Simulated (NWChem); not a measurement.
# Run report: PH$_{3}$S, excited-state calculation (part 1 of 3)

- system: PH$_{3}$S, SMILES [PH3]=S
- method: TDDFT (HSE03 (NWChem form))/3-21G, RKS, DKH3 (NWChem 7.3.0)

The geometry comes from this level: GFN2-xTB.

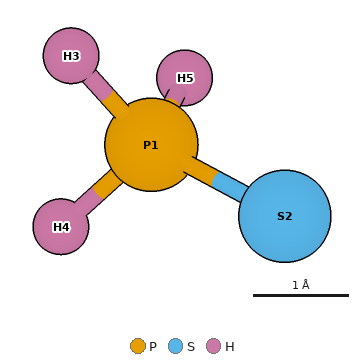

**Figure 1.** The structure as given in the input (ball-and-stick view, seen at a tilt; atoms are numbered from 1 in the order of the input). Bond lengths as drawn: H–P 1.39 Å and P–S 1.91 Å.

**Input file**
```
start job
title "H3PS HSE03 (NWChem form)"
memory total 2200 mb
geometry noautosym nocenter
zmatrix
  P
  S 1 r2
  H 1 r3 2 a3
  H 1 r4 3 a4 2 d4
  H 1 r5 4 a5 3 d5
variables
  r2 1.913959
  r3 1.394277
  a3 118.24908
  r4 1.394265
  a4 99.55814
  d4 129.40777
  r5 1.394187
  a5 99.41518
  d5 -101.32845
end
end
basis
P library 3-21G
S library 3-21G
H library 3-21G
end
relativistic
douglas-kroll dk3
end
dft
xc hse03
grid xfine
mulliken
end
tddft
rpa
nroots 6
notriplet
end
task tddft
```

Run as:
```bash
nwchem job.nw > job.out
```

**Log**
```
Northwest Computational Chemistry Package (NWChem) 7.3.0
             --------------------------------------------------------

           Job information
           ---------------

    nwchem branch   = 7.3.0
    use scalapack   = T
    input           = job.nw
    prefix          = job.
    data base       = ./job.db
    status          = startup
    nproc           =        1

           Memory information
           ------------------

    heap     =     72089594 doubles =      550.0 Mbytes
    stack    =     72089599 doubles =      550.0 Mbytes
    global   =    144179200 doubles =     1100.0 Mbytes (distinct from heap & stack)
    total    =    288358393 doubles =     2200.0 Mbytes
    verify   = yes
    hardfail = no

           Directory information
           ---------------------

  0 permanent = .
  0 scratch   = .

                                NWChem Input Module
                                -------------------

                             H3PS HSE03 (NWChem form)
                             ------------------------

 Scaling coordinates for geometry "geometry" by  1.889725989
 (inverse scale =  0.529177249)

                             Geometry "geometry" -> ""
                             -------------------------

 Output coordinates in angstroms (scale by  1.889725989 to convert to a.u.)

  No.       Tag          Charge          X              Y              Z
 ---- ---------------- ---------- -------------- -------------- --------------
    1 P                   15.0000     0.00000000     0.00000000     0.00000000
    2 S                   16.0000     0.00000000     0.00000000     1.91395900
    3 H                    1.0000     1.22821629     0.00000000    -0.65991900
    4 H                    1.0000    -0.61706196     1.06232020    -0.65930662
    5 H                    1.0000    -0.61345926    -1.06457963    -0.65885912

      Atomic Mass
      -----------

      P                 30.973760
      S                 31.972070
      H                  1.007825

 Effective nuclear repulsion energy (a.u.)      93.0892597286

            Nuclear Dipole moment (a.u.)
            ----------------------------
        X                 Y               Z
 ---------------- ---------------- ----------------
    -0.0043556762    -0.0042697029    54.1316908572

                                Z-matrix (user)
                                --------

 Units are Angstrom for bonds and degrees for angles

      Type          Name      I     J     K     L     M      Value
      ----------- --------  ----- ----- ----- ----- ----- ----------
    1 Stretch      r2          2     1                       1.91396
    2 Stretch      r3          3     1                       1.39428
    3 Bend         a3          3     1     2               118.24908
    4 Stretch      r4          4     1                       1.39427
    5 Bend         a4          4     1     3                99.55814
    6 Torsion      d4          4     1     3     2         129.40777
    7 Stretch      r5          5     1                       1.39419
    8 Bend         a5          5     1     4                99.41518
    9 Torsion      d5          5     1     4     3        -101.32845

            XYZ format geometry
            -------------------
     5
 geometry
 P                     0.00000000     0.00000000     0.00000000
 S                     0.00000000     0.00000000     1.91395900
 H                     1.22821629     0.00000000    -0.65991900
 H                    -0.61706196     1.06232020    -0.65930662
 H                    -0.61345926    -1.06457963    -0.65885912

 ==============================================================================
                                internuclear distances
 ------------------------------------------------------------------------------
       center one      |      center two      | atomic units |  angstroms
 ------------------------------------------------------------------------------
    2 S                |   1 P                |     3.61686  |     1.91396
    3 H                |   1 P                |     2.63480  |     1.39428
    4 H                |   1 P                |     2.63478  |     1.39427
    5 H                |   1 P                |     2.63463  |     1.39419
 ------------------------------------------------------------------------------
                         number of included internuclear distances:          4
 ==============================================================================

 ==============================================================================
                                 internuclear angles
 ------------------------------------------------------------------------------
        center 1       |       center 2       |       center 3       |  degrees
 ------------------------------------------------------------------------------
    2 S                |   1 P                |   3 H                |   118.25
    2 S                |   1 P                |   4 H                |   118.22
    2 S                |   1 P                |   5 H                |   118.20
    3 H                |   1 P                |   4 H                |    99.56
    3 H                |   1 P                |   5 H                |    99.44
    4 H                |   1 P                |   5 H                |    99.42
 ------------------------------------------------------------------------------
                            number of included internuclear angles:          6
 ==============================================================================

                      Basis "ao basis" -> "" (cartesian)
                      -----
  [basis functions not shown]

 Summary of "ao basis" -> "" (cartesian)
 ------------------------------------------------------------------------------
       Tag                 Description            Shells   Functions and Types
 ---------------- ------------------------------  ------  ---------------------
 P                           3-21G                   7       13   4s3p
 S                           3-21G                   7       13   4s3p
 H                           3-21G                   2        2   2s

Douglas-Kroll integrals are switched on !

Integrals for the no-pair equation with
Douglas-Kroll Hamiltonian correct to third order in the external potential
will be computed (3rd-order Douglas-Kroll).

                                 NWChem DFT Module
                                 -----------------

                             H3PS HSE03 (NWChem form)

 Summary of "ao basis" -> "ao basis" (cartesian)
 ------------------------------------------------------------------------------
       Tag                 Description            Shells   Functions and Types
 ---------------- ------------------------------  ------  ---------------------
 P                           3-21G                   7       13   4s3p
 S                           3-21G                   7       13   4s3p
 H                           3-21G                   2        2   2s

  int_init: cando_txs set to always be  F
  Caching 1-el integrals

            General Information
            -------------------
          SCF calculation type: DFT
          Wavefunction type:  closed shell.
          No. of atoms     :     5
          No. of electrons :    34
           Alpha electrons :    17
            Beta electrons :    17
          Charge           :     0
          Spin multiplicity:     1
          Use of symmetry is: off; symmetry adaption is: off
          Maximum number of iterations:  50
          This is a Direct SCF calculation.
          AO basis - number of functions:    32
                     number of shells:    20
          Convergence on energy requested:  1.00D-06
          Convergence on density requested:  1.00D-05
          Convergence on gradient requested:  5.00D-04

              XC Information
              --------------
                        HSE03 Method XC Functional
                     Hartree-Fock (Exact) Exchange  0.250
          PerdewBurkeErnzerhof Exchange Functional  1.000
                     CAM-PBE96 Exchange Functional -0.250
            Perdew 1991 LDA Correlation Functional  1.000 local
           PerdewBurkeErnz. Correlation Functional  1.000 non-local

           Range-Separation Parameters
           ---------------------------
           Alpha           :  0.00
           Beta            :  1.00
           Gamma           :  0.33
           Short-Range HF  :     T

             Grid Information
             ----------------
          Grid used for XC integration:  xfine
          Radial quadrature: Mura-Knowles
          Angular quadrature: Lebedev.
          Tag              B.-S. Rad. Rad. Pts. Rad. Cut. Ang. Pts.
          ---              ---------- --------- --------- ---------
          P                   1.00      125           8.0      1454
          S                   1.00      125           8.0      1454
          H                   0.35      100           9.0      1202
          Grid pruning is: on
          Number of quadrature shells:   550
          Spatial weights used:  Erf1

          Convergence Information
          -----------------------
          Convergence aids based upon iterative change in
          total energy or number of iterations.
          Levelshifting, if invoked, occurs when the
          HOMO/LUMO gap drops below (HL_TOL):  1.00D-02
          DIIS, if invoked, will attempt to extrapolate
          using up to (NFOCK): 10 stored Fock matrices.

                    Damping( 0%)  Levelshifting(0.5)       DIIS
                  --------------- ------------------- ---------------
          dE  on:    start            ASAP                start
          dE off:    2 iters         50 iters            50 iters

      Screening Tolerance Information
      -------------------------------
          Density screening/tol_rho:  1.00D-10
          AO Gaussian exp screening on grid/accAOfunc:  14
          CD Gaussian exp screening on grid/accCDfunc:  20
          XC Gaussian exp screening on grid/accXCfunc:  20
          Schwarz screening/accCoul:  1.00D-08

      Superposition of Atomic Density Guess
      -------------------------------------

 Sum of atomic energies:        -735.96568101

      Non-variational initial energy
      ------------------------------

 Total energy =    -738.317929
 1-e energy   =   -1205.219096
 2-e energy   =     373.811907
 HOMO         =      -0.296329
 LUMO         =       0.083844

   Time after variat. SCF:      0.9

     ---------------------------------------------
      Total Density - Mulliken Population Analysis
     ---------------------------------------------

    Atom       Charge   Shell Charges
 -----------   ------   -------------------------------------------------------
    1 P   15    14.39   2.00  1.97  5.87  0.74  1.77  0.78  1.26
    2 S   16    16.87   2.00  1.97  5.90  1.04  2.65  0.93  2.39
    3 H    1     0.91   0.39  0.52
    4 H    1     0.91   0.39  0.52
    5 H    1     0.91   0.39  0.52
   Time prior to 1st pass:      0.9

 Grid_pts file          = ./job.gridpts.0
 Record size in doubles =  12289        No. of grid_pts per rec  =   3070
 Max. records in memory =    288        Max. recs in file   = *********

 Grid integrated density:      34.000003040231
 Requested integration accuracy:   0.10E-07

           Memory utilization after 1st SCF pass:
           Heap Space remaining (MW):       34.99            34994946
          Stack Space remaining (MW):       72.09            72089252

   convergence    iter        energy       DeltaE   RMS-Dens  Diis-err    time
 ---------------- ----- ----------------- --------- --------- ---------  ------
 d= 0,ls=0.0,diis     1   -738.8927295277 -8.32D+02  1.28D-01  4.86D-01     1.9
 Grid integrated density:      34.000002101884
 Requested integration accuracy:   0.10E-07
 d= 0,ls=0.0,diis     2   -738.4945280038  3.98D-01  9.99D-02  2.60D+00     2.8
 Grid integrated density:      34.000002964953
 Requested integration accuracy:   0.10E-07
 d= 0,ls=0.0,diis     3   -738.9802329675 -4.86D-01  1.02D-02  2.59D-02     3.7
 Grid integrated density:      34.000002841878
 Requested integration accuracy:   0.10E-07
 d= 0,ls=0.0,diis     4   -738.9839752487 -3.74D-03  3.24D-03  7.09D-03     4.6
 d= 0,ls=0.0,diis     5   -738.9852158888 -1.24D-03  2.04D-04  2.62D-05     5.5
  Resetting Diis
 d= 0,ls=0.0,diis     6   -738.9852193399 -3.45D-06  1.10D-04  1.94D-06     6.4
 d= 0,ls=0.0,diis     7   -738.9852198702 -5.30D-07  3.62D-06  1.77D-09     7.3

         Total DFT energy =     -738.985219870173
      One electron energy =    -1206.015196246151
           Coulomb energy =      423.789648660895
    Exchange-Corr. energy =      -49.848932013525
 Nuclear repulsion energy =       93.089259728608

 Numeric. integr. density =       34.000000101348

     Total iterative time =      6.5s

                       DFT Final Molecular Orbital Analysis
                       ------------------------------------

 Vector    1  Occ=2.000000D+00  E=-8.861799D+01
              MO Center=  7.2D-11, -1.6D-10,  1.9D+00, r^2= 3.6D-03
   Bfn.  Coefficient  Atom+Function         Bfn.  Coefficient  Atom+Function
  ----- ------------  ---------------      ----- ------------  ---------------
    14      0.986956  2 S  s                 15      0.049412  2 S  s
```

The NWChem run behind this (5 atoms in its input) took 44 s of wall time on one thread of AMD EPYC 7B13 (Zen 3). The host was shared with other jobs, which can slow a run.
